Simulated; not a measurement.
# Charge state +1 of Be_Ga in GaN (F-43m)

Wanted: the geometry of Be_Ga at charge +1 in GaN (F-43m), and the states that it brings. We take a cell of 54 host atoms with 1 Ga taken out and 1 Be put in.

Main program and level: unnamed code; plane-wave PAW DFT, r2SCAN; relaxation of all atoms of a supercell at fixed charge in a uniform background; PAW set soft_1.

## 1. The structure

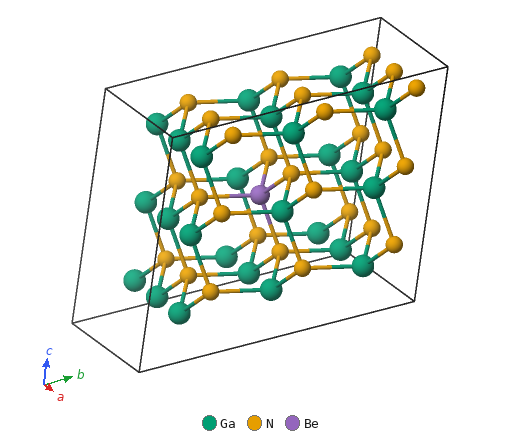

The starting structure, seen slightly off an axis (gallium teal, nitrogen orange, beryllium purple).

The cell holds 54 atoms: 26 Ga, 27 N and 1 Be. Its edges and angles: a = 9.542 Å, b = 9.542 Å, c = 9.542 Å, α = 60.0°, β = 60.0°, γ = 60.0°. It derives from GaN (space group F-43m). Nearest the centre at fractional (0.333, 0.667, 0.667): Be35 at 0.00 Å, N30 at 1.95 Å, N18 at 1.95 Å, N34 at 1.95 Å, N36 at 1.95 Å, Ga33 at 3.18 Å, Ga17 at 3.18 Å, Ga29 at 3.18 Å. The cell carries charge +1.

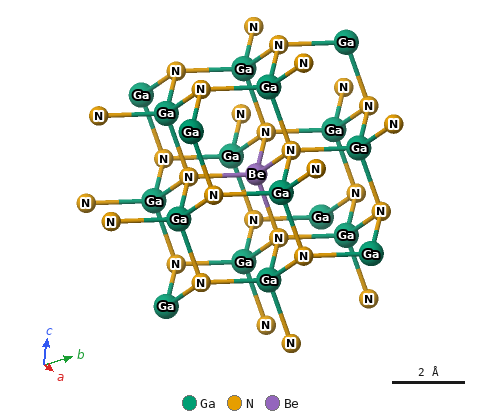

The atoms within 5 Å of the centre.

Coordinates:

```xyz
54
Lattice="0.0000 6.7473 6.7473 6.7473 0.0000 6.7473 6.7473 6.7473 0.0000" Properties=species:S:1:pos:R:3 pbc="T T T"
Ga    0.0000    0.0000    0.0000
N     1.1245    1.1245    1.1245
Ga    2.2491    2.2491    0.0000
N     3.3736    3.3736    1.1245
Ga    4.4982    4.4982    0.0000
N     5.6227    5.6227    1.1245
Ga    2.2491    0.0000    2.2491
N     3.3736    1.1245    3.3736
Ga    4.4982    2.2491    2.2491
N     5.6227    3.3736    3.3736
Ga    6.7473    4.4982    2.2491
N     7.8718    5.6227    3.3736
Ga    4.4982    0.0000    4.4982
N     5.6227    1.1245    5.6227
Ga    6.7473    2.2491    4.4982
N     7.8718    3.3736    5.6227
Ga    8.9964    4.4982    4.4982
N    10.1209    5.6227    5.6227
Ga    0.0000    2.2491    2.2491
N     1.1245    3.3736    3.3736
Ga    2.2491    4.4982    2.2491
N     3.3736    5.6227    3.3736
Ga    4.4982    6.7473    2.2491
N     5.6227    7.8718    3.3736
Ga    2.2491    2.2491    4.4982
N     3.3736    3.3736    5.6227
Ga    4.4982    4.4982    4.4982
N     5.6227    5.6227    5.6227
Ga    6.7473    6.7473    4.4982
N     7.8718    7.8718    5.6227
Ga    4.4982    2.2491    6.7473
N     5.6227    3.3736    7.8718
Ga    6.7473    4.4982    6.7473
N     7.8718    5.6227    7.8718
Be    8.9964    6.7473    6.7473
N    10.1209    7.8718    7.8718
Ga    0.0000    4.4982    4.4982
N     1.1245    5.6227    5.6227
Ga    2.2491    6.7473    4.4982
N     3.3736    7.8718    5.6227
Ga    4.4982    8.9964    4.4982
N     5.6227   10.1209    5.6227
Ga    2.2491    4.4982    6.7473
N     3.3736    5.6227    7.8718
Ga    4.4982    6.7473    6.7473
N     5.6227    7.8718    7.8718
Ga    6.7473    8.9964    6.7473
N     7.8718   10.1209    7.8718
Ga    4.4982    4.4982    8.9964
N     5.6227    5.6227   10.1209
Ga    6.7473    6.7473    8.9964
N     7.8718    7.8718   10.1209
Ga    8.9964    8.9964    8.9964
N    10.1209   10.1209   10.1209
```

The host's dielectric constants go in as inputs: 6.00 for the electrons alone, 10.56 with the ions, computed on the host (DFPT, PBEsol, on the r2SCAN cell), and a cell off the functional's own equilibrium shifts the ionic part.

The cell's shortest repeat is 9.5 Å.

The run is spin-polarised, with the moment locked to 2 μB.

## 2. Geometry, r2SCAN

Each atom starts 0.05 Å or so off its site in a random direction: a symmetric start keeps its symmetry, and would miss off-centre moves and Jahn–Teller distortions. Forces are taken on a 2×2×2 shifted mesh. The cell holds 1 electron fewer than the neutral one, with a uniform background that keeps it neutral on the whole. The moment is locked at 2 μB to get this spin state; other moments, where tried, are runs of their own.

qp1_M2.relax/input.yaml reads:

```yaml
crystal:
  lattice:
    - [0.0, 2.24909694, 2.24909694]
    - [2.24909694, 0.0, 2.24909694]
    - [2.24909694, 2.24909694, 0.0]
  atoms:
    - { symbol: Ga, position: [0.0, 0.0, 0.0] }
    - { symbol: "N", position: [0.25, 0.25, 0.25] }
  supercell: [3, 3, 3]
  defects: [{ substitution: { at: 34, symbol: Be } }]
total_charge: 1
basis:
  ecutwfc: 500
  xc_grid: 2
hamiltonian:
  xc: r2scan
  pseudopotentials: { kind: paw, paw: { folder: soft_1 } }
kpoints:
  mp_grid: { grid: [2, 2, 2], shift: [0.5, 0.5, 0.5] }
magnetization:
  spin_polarized: true
  initial_magnetization: 2
  spin_locking: { lock_magnetization: hard }
scf:
  occupations: { method: fixed }
  max_iter: 100
output:
  forces: true
  charged_corrections:
    epsilon: 6.0
    static_epsilon: 10.56
    defect_position: [0.333333, 0.666667, 0.666667]
relax:
  f_tol: 0.02
  max_steps: 60
  random_displacement: { amplitude: 0.05, seed: 3729 }
checkpoint:
  write: "../qp1_M2.relax.run"
  compress: false
  write_wavefunctions: false
  write_every: 100000
```

Launch:

```sh
$ dft run input.yaml --threads 8 --pin off --max-ram 18841MiB --backend cpu --events-out ev --progress --plain --runs-dir out
```

Numbers of over 12 decimals in the logs are rounded to 6 here.

What it wrote:

```text
[... repeated set-up lines and file paths are left out, and long positions are rounded to six places ...]
Warning: This run holds its total moment fixed (magnetization.spin_locking.lock_magnetization: hard) and mixes its density by anderson or broyden (scf.mixing.algorithm, typed or taken by auto). [...]
Engine: dft, aarch64-unknown-linux-gnu
Pseudopotentials: kind: paw
Pseudopotential: Ga, paw, valence charge 13, recommended cutoff 500 eV (meta_gga), soft_1/Ga.paw
Pseudopotential: N, paw, valence charge 5, recommended cutoff 500 eV (meta_gga), soft_1/N.paw
Pseudopotential: Be, paw, valence charge 2, recommended cutoff 500 eV (meta_gga), soft_1/Be.paw
Functional definition: r2SCAN
  parameter k0 = 0.174
  parameter k1 = 0.065
  parameter a1 = 4.9479
  exchange = r2scan_x(k0 = k0, k1 = k1, a1 = a1)
  correlation = r2scan_c
Crystal: 54 atoms, lattice volume = 614.353 Å³
Basis set: ecut = 500 eV, 15593 PW (Γ), exchange–correlation on 144×144×144 points (8 copies of the dense FFT grid, shifted against one another)
Bands: 292, of which v1, the nominal top of the filled ones, is band 237 counted from 1 (236 counted from 0)
Symmetry: 1 space group operations
k-points: 4 of 8 (time reversal used)
Non-local potential: Ga, projectors of the file, l = 0: 2, l = 1: 2, l = 2: 3, l = 3: 1
Non-local potential: N, projectors of the file, l = 0: 2, l = 1: 2, l = 2: 1
Non-local potential: Be, projectors of the file, l = 0: 2, l = 1: 2, l = 2: 1
PAW form: soft (Blöchl's): semilocal exchange-correlation on the pseudo side does not see the compensation charge
PAW frozen core: Ga, regenerated for the run's functional (the file was generated under x = pbe(κ = 0.804, μ = 0.219515), c = pbe(β = 0.066725))
PAW frozen core: N, regenerated for the run's functional (the file was generated under x = pbe(κ = 0.804, μ = 0.219515), c = pbe(β = 0.066725))
PAW frozen core: Be, regenerated for the run's functional (the file was generated under x = pbe(κ = 0.804, μ = 0.219515), c = pbe(β = 0.066725))
PAW one-centre angular grid: Ga, 590 points (default); XC on 160 Gauss nodes
PAW one-centre angular grid: N, 302 points (default); XC on 160 Gauss nodes
PAW one-centre angular grid: Be, 302 points (default); XC on 224 Gauss nodes
Initial density: superposition of atomic densities (chi_scale 0.1, normalization cell, long waves kept (reshape's long-wave potential 0.13 eV rms))
Starting moments: Σ|m| = 2 μB on 54 of 54 sites
Initial wavefunctions: pseudopotential atomic-orbital guess
Functional: x = r2scan, c = r2scan; τ floored in thin density (d = 2e-4 eV/Å³)
SCF iter   1: F=—  HF=-109085.167227 eV  |F-HF|=—  |Δ(HF+E_count)|=         —  Δρ=6.12e-2 (↑5.89e-2 ↓6.12e-2)  dr2=6.68e1  dr2_τ=1.80e0  dr2_m=2.06e-1  M=2.000 μB ∫|m|=2.065 μB  β_m=1.20  ethr=3.10e-3  ⟨swp⟩=4.0  Hψ=6182  notcnv=0  defer=394
preconditioner: auto → Resta (q_TF=auto, 2.613 Å⁻¹)  ε∞=4.3  [insulator: Δε(μ)=0.021 eV  Ē_g=17.859 eV  n_scr=168 (ndim 8)  ℏωp=32.6 eV  f_vac=0.000  ε∞_Penn≈4.3]
spin=Collinear: Resta preconditioning applied to the charge; magnetization (m = ρ↑ − ρ↓) channel mixes plain (no charge-response kernel on spin).
SCF iter   2: F=—  HF=-109073.479766 eV  |F-HF|=—  |Δ(HF+E_count)|=    1.17e1  Δρ=3.87e-2 (↑3.87e-2 ↓3.73e-2)  dr2=2.40e1  dr2_τ=9.62e-2  dr2_m=1.23e-2  M=2.000 μB ∫|m|=2.334 μB  β_m=1.20  ethr=3.10e-3  ⟨swp⟩=2.1  Hψ=4430  notcnv=0  defer=416  κ⁻¹=1.0e0(r=1)
SCF iter   3: F=—  HF=-109071.253579 eV  |F-HF|=—  |Δ(HF+E_count)|=    2.23e0  Δρ=1.79e-2 (↑1.65e-2 ↓1.79e-2)  dr2=4.21e0  dr2_τ=2.40e-2  dr2_m=1.74e-2  M=2.000 μB ∫|m|=2.486 μB  β_m=1.20  ethr=3.10e-3  ⟨swp⟩=2.0  Hψ=3837  notcnv=0  defer=415  κ⁻¹=8.1e-2(r=2)
SCF iter   4: F=—  HF=-109071.042078 eV  |F-HF|=—  |Δ(HF+E_count)|=   2.12e-1  Δρ=9.67e-3 (↑9.67e-3 ↓9.24e-3)  dr2=1.27e0  dr2_τ=1.40e-2  dr2_m=5.06e-3  M=2.000 μB ∫|m|=2.448 μB  β_m=1.20  ethr=8.88e-4  ⟨swp⟩=2.0  Hψ=2880  notcnv=0  defer=422  κ⁻¹=2.5e-2(r=3)
SCF iter   5: F=—  HF=-109070.975495 eV  |F-HF|=—  |Δ(HF+E_count)|=   6.66e-2  Δρ=4.02e-3 (↑3.80e-3 ↓4.02e-3)  dr2=2.86e-1  dr2_τ=3.10e-3  dr2_m=3.27e-3  M=2.000 μB ∫|m|=2.412 μB  β_m=1.20  ethr=2.69e-4  ⟨swp⟩=2.0  Hψ=2342  notcnv=0  defer=419  κ⁻¹=4.4e-3(r=4)
SCF iter   6: F=—  HF=-109071.003678 eV  |F-HF|=—  |Δ(HF+E_count)|=   2.82e-2  Δρ=2.30e-3 (↑1.81e-3 ↓2.30e-3)  dr2=6.21e-2  dr2_τ=7.09e-4  dr2_m=1.26e-3  M=2.000 μB ∫|m|=2.396 μB  β_m=1.20  ethr=6.03e-5  ⟨swp⟩=2.5  Hψ=3888  notcnv=0  defer=424  κ⁻¹=1.2e-3(r=5)
SCF iter   7: F=—  HF=-109071.024038 eV  |F-HF|=—  |Δ(HF+E_count)|=   2.04e-2  Δρ=1.60e-3 (↑1.60e-3 ↓1.43e-3)  dr2=2.53e-2  dr2_τ=1.50e-4  dr2_m=1.26e-4  M=2.000 μB ∫|m|=2.409 μB  β_m=1.20  ethr=1.31e-5  ⟨swp⟩=2.5  Hψ=3657  notcnv=0  defer=424  κ⁻¹=3.5e-4(r=6)
SCF iter   8: F=—  HF=-109071.036594 eV  |F-HF|=—  |Δ(HF+E_count)|=   1.26e-2  Δρ=9.03e-4 (↑8.05e-4 ↓9.03e-4)  dr2=8.29e-3  dr2_τ=4.92e-5  dr2_m=1.37e-4  M=2.000 μB ∫|m|=2.417 μB  β_m=1.20  ethr=5.35e-6  ⟨swp⟩=3.0  Hψ=3775  notcnv=0  defer=424  κ⁻¹=8.4e-5(r=7)
SCF iter   9: F=—  HF=-109071.039280 eV  |F-HF|=—  |Δ(HF+E_count)|=   2.69e-3  Δρ=3.47e-4 (↑3.47e-4 ↓3.35e-4)  dr2=1.62e-3  dr2_τ=1.65e-5  dr2_m=4.45e-5  M=2.000 μB ∫|m|=2.415 μB  β_m=1.20  ethr=1.75e-6  ⟨swp⟩=2.0  Hψ=3903  notcnv=0  defer=424  κ⁻¹=3.7e-5(r=8)
[...]
relax step   5: F+E_penalty+E_count = -109072.80903417 eV  Δ(F+E_penalty+E_count) = -1.715e-4 eV  max|allowed force component| = 2.109e-2 eV/Å  Δτ_max = 0.0019 Å  (7 SCF iters, accepted)
[...]
relax step   6: F+E_penalty+E_count = -109072.80910636 eV  Δ(F+E_penalty+E_count) = -7.219e-5 eV  max|allowed force component| = 6.828e-3 eV/Å  Δτ_max = 0.0026 Å  (7 SCF iters, accepted)
NSCF: frozen V_eff on 4 k-points
the band table was solved once a step of the walk had ended and its energy, with any forces and stress, was formed, with the checks that follow a solve (8992 applications of the Hamiltonian). They found nothing against the state; [...]
iter 1 solved again at ethr=2.96e-12 eV; its pass at ethr=3.10e-3 eV (dr2=1.40e-8 eV) is discarded
SCF iter   1: F=—  HF=-109072.809106 eV  |F-HF|=—  |Δ(HF+E_count)|=         —  Δρ=9.70e-7 (↑9.70e-7 ↓9.67e-7)  dr2=1.40e-8  dr2_τ=1.63e-10  dr2_m=3.09e-10  M=2.000 μB ∫|m|=2.420 μB  β_m=1.20  ethr=2.96e-12  ⟨swp⟩=2.0  Hψ=8369  notcnv=0
SCF iter   2: F=-109072.809106 eV  HF=-109072.809106 eV  |F-HF|=1.48e-9  |Δ(HF+E_count)|=   1.28e-9  Δρ=7.00e-7 (↑6.73e-7 ↓7.00e-7)  dr2=7.20e-9  dr2_τ=5.40e-11  dr2_m=1.69e-11  M=2.000 μB ∫|m|=2.420 μB  ethr=2.96e-12  ⟨swp⟩=2.0  Hψ=4264  notcnv=0
SCF 7 converged in 2 iterations: F = -109072.809106 eV  dr2 = 7.20e-9
NSCF: frozen V_eff on 4 k-points
the band table was solved once a step of the walk had ended and its energy, with any forces and stress, was formed, with the checks that follow a solve (7044 applications of the Hamiltonian). They found nothing against the state; [...]
SCF converged after 2 iterations
Stability not checked: this state was not tested for a lower state beside it, because the mixer in use, unlike msr1, does not test its closes by its own steps (another_mixer; see scf.mixing.algorithm and scf.lower_state_search)
Magnetization: 2.0000 μB (238.0000 up, 236.0000 down)
Absolute magnetization: 2.4215 μB (∫|ρ↑−ρ↓|, with the PAW one-centre terms)
Spin contamination: 0.0037 ħ² per cell (⟨S²⟩ above its minimum at these occupations)
Per-site moments (μB) at R_I (Å): [(0.00151896, 0.803074), (0.042451, 0.803694), (0.00157408, 0.802862), [... 51 left out ...]
Free energy (F): -109072.809106 eV
Harris-Foulkes:  -109072.809106 eV  (|F-HF|=1.48e-9)
Internal energy: -109072.809106 eV  (E = F + TS)
E sigma→0 (E₀):  -109072.809106 eV
Fermi energy:    8.949013 (↑ 9.019208, ↓ 8.755235) eV
--- Per-component energies (eV) ---
  E_band       = -510.285767
  E_kinetic    = 6367.984768
  E_local      = -37742.919241  (includes V_loc(G=0)·N_el)
  E_nonlocal   = -1343.673524
  E_hartree    = 23747.212581
  E_xc         = -3073.963191
  E_vxc        = -3723.339910  (∫ρ·V_xc dr)
  E_paw        = -55859.333727  (= ΣΔE_a)
  E_vpaw       = -11766.450426  (= ΣTr[D̂ρ^β])
  E_aug_tail   = 0.000423  (compensation charges beyond the density's cutoff)
  E_vtau       = 203.686744  (kinetic-family band-sum trace: ∫τ·v_τ [+ j·A + Jᵃ·Aᵃ] dr)
  E_ewald      = -41150.327218
  E_core_change = -17.789976  (= ΣΔE_core)
  E_smearing   = -0.000000  (= −TS)
  E_closure    = -0.000000  (closes the sum)
  E_deformation_potential = 17.819670  (in the stress; not in F)
  Σ components = -109072.809106   (vs F -109072.809106, Δ=0.00e0)
--- Forces (eV/Å), atoms counted from 1 ---
  atom   1  Ga     0.00116588     0.00018491     0.00025715
  atom   2  N     -0.00071240    -0.00076151     0.00005414
  [... 14 atoms left out ...]
  atom  17  Ga    -0.00038078    -0.00077169    -0.00092899
  atom  18  N      0.00064751     0.00211036     0.00122367
  [... 6 atoms left out ...]
  atom  25  Ga     0.00052920    -0.00044911     0.00000230
  [... 3 atoms left out ...]
  atom  29  Ga    -0.00037412    -0.00011371    -0.00112484
  atom  30  N      0.00251396    -0.00168831     0.00304525
  [... 2 atoms left out ...]
  atom  33  Ga     0.00084142    -0.00019426    -0.00070585
  atom  34  N      0.00013532    -0.00064573     0.00158969
  atom  35  Be    -0.00417571    -0.00182408    -0.00685233
  atom  36  N      0.00386481     0.00523327     0.00487235
  [... 10 atoms left out ...]
  atom  47  Ga     0.00116424     0.00096839     0.00132029
  [... 7 atoms left out ...]
  max |Σ_I F_I| component: 1.78e-3 eV/Å
--- Charged-cell corrections in eV (Makov–Payne, q = +1.000 e, ε = 10.560) ---
  F (periodic)     = -109072.809106  (uncorrected; the corrections below are reported, never added to it)
  E_corr1          = +0.231646  (monopole, q²α_M/2εL)
  F Makov-Payne    = -109072.577460  (F + E_corr1; no measured alignment; for a localised charge, not one spread in a band: unchecked)
  no potential alignment in this run, which stands beside a crystal: run the host's input off dft write-host-input, and read the two finished runs by dft place-levels (neither reads a slab, a wire or a sheet, whose cell leaves a vacuum)
--- Band table (eV; the first three rows and the last of 8) ---
  k-point 0 ↑: bands = ["-7.5289", "-7.0643", "-6.8830", "-6.8830", [... 284 left out ...] "18.5400", "18.7261", "19.3852", "19.8404"]
  k-point 1 ↑: bands = ["-7.3505", "-7.1877", "-7.0466", "-6.9514", [... 284 left out ...] "18.2902", "18.8388", "19.0286", "19.1550"]
  [... further k-points left out ...]
--- Relaxed structure (6 steps of the walk, 6 accepted, 0 SCFs on fresh bases) ---
  F+E_penalty+E_count = -109072.80910636 eV   max|allowed force component| = 6.828e-3 eV/Å
  atoms:
    - { symbol: Ga, position: [0.000205, 0.000187, -0.000620] }
    - { symbol: N, position: [0.083408, 0.083614, 0.082824] }
    [... 14 atoms left out ...]
    - { symbol: Ga, position: [0.004090, 0.667428, 0.666619] }
    - { symbol: N, position: [0.097622, 0.745602, 0.744782] }
    [... 6 atoms left out ...]
    - { symbol: Ga, position: [0.333915, 0.337493, -0.005444] }
    [... 3 atoms left out ...]
    - { symbol: Ga, position: [0.333977, 0.337540, 0.666615] }
    - { symbol: N, position: [0.412155, 0.431051, 0.744793] }
    [... 2 atoms left out ...]
    - { symbol: Ga, position: [0.333984, 0.667425, 0.336718] }
    - { symbol: N, position: [0.412146, 0.745593, 0.430273] }
    - { symbol: Be, position: [0.333250, 0.666757, 0.665793] }
    - { symbol: N, position: [0.412208, 0.745673, 0.744853] }
    [... 10 atoms left out ...]
    - { symbol: Ga, position: [0.661913, 0.337486, 0.666553] }
    [... 7 atoms left out ...]
```

It took 5.9 min on 8 threads of Arm Neoverse V2, shared host; peak memory 8.5 GiB; 43 min of CPU time.

The steps of the relaxation:

| step | energy less that of the first step (eV) | largest force component (eV/Å) |
| --- | --- | --- |
| 1 | 0.0000 | 1.6700 |
| 2 | -1.3081 | 0.8915 |
| 3 | -1.7668 | 0.1009 |
| 4 | -1.7692 | 0.0317 |
| 5 | -1.7694 | 0.0211 |
| 6 | -1.7694 | 0.0068 |

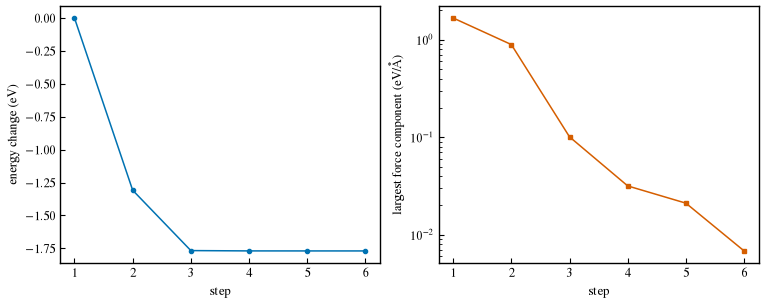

Energy and largest force along the relaxation.

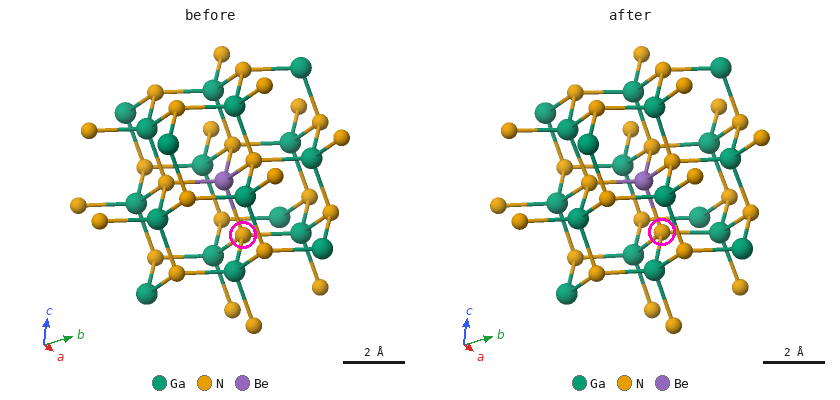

Before and after: the atoms that start within 5 Å of the centre. N34, which moves most, is ringed if it is among them.

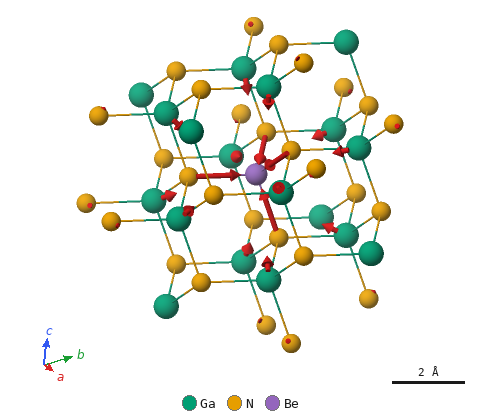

Displacements in the relaxation from the typed sites near the centre, exaggerated, the mean shift taken out; the longest in the cell stands for 0.11 Å.

The atoms that moved most (Å, from the sites as typed, ahead of the random displacement, the mean shift of all atoms taken out):

```
atom      dx      dy      dz  length
 N34   0.064   0.064  -0.063   0.110
 N18  -0.063   0.064   0.064   0.110
 N30   0.064  -0.063   0.064   0.110
 N36  -0.062  -0.062  -0.062   0.108
Ga17   0.007   0.030   0.030   0.043
Ga29   0.030   0.007   0.030   0.043
Ga33   0.030   0.030   0.007   0.043
Ga25  -0.007  -0.030   0.029   0.043
```

The largest force component ends at 0.0068 eV/Å, within the tolerance of 0.02 eV/Å. The energy fell by 1.77 eV, counted from the randomly displaced start.

Neighbours of Be35 at the end:

```
atom  distance (Å)
 N34         1.835
 N18         1.836
 N30         1.836
 N36         1.846
Ga33         3.133
Ga17         3.134
Ga29         3.134
Ga21         3.138
Ga51         3.138
 Ga5         3.139
Ga47         3.139
Ga13         3.139
Ga25         3.139
Ga23         3.143
Ga53         3.143
Ga31         3.144
```

## 3. Outcome

```
charge                                                                 : +1
total moment                                                           : 2.00 μB, locked in the input
energy over the lowest state of this charge, uncorrected               : 0.03 eV
energy gained in the first finished relaxation of this state as set up : 1.77 eV, from the randomly displaced start
largest displacement from the ideal sites                              : 0.11 Å
neighbours of Be35                                                     : N 1.83, N 1.84, N 1.84, N 1.85, Ga 3.13, Ga 3.13, Ga 3.13, Ga 3.14, Ga 3.14, Ga 3.14, Ga 3.14, Ga 3.14, Ga 3.14, Ga 3.14 Å
move of Be35 off its site                                              : 0.01 Å
```

At charge +1 the cell relaxes by 1.77 eV from its start (a figure that depends in part on that start) in its first finished relaxation; after the last one (r2SCAN) atoms stand up to 0.11 Å from the ideal sites. Another run of this charge, with another spin or start, lies 0.03 eV lower under r2SCAN at a 2×2×2 shifted mesh, a margin that sampling or further relaxation can turn. The energy fell by 1.769 eV from the randomly displaced start; against the sites as typed, N34 ends farthest off, by 0.11 Å, once the mean shift is taken out. The character of the states at the filling edge was not obtained, because no run with that analysis finished for this charge. Limits: r2SCAN makes the gap too small and tends to spread out bound carriers.

[Logs are printed without paths, hosts, clocks, repeated set-up lines and the standing remarks that a program may print on its own settings, such as how far it seeks lower states.]

[Hosts, paths, dates, database ids (printed as entryN), source tags and the programs' standing remarks are cut or masked in the printed files.]

[A defect's name tells the site on which it was built; relaxed atoms can leave that site.]

[For some hosts the program warned that the k-mesh of the response run may be too coarse for force constants and the static dielectric constant; such warnings are not shown here.]
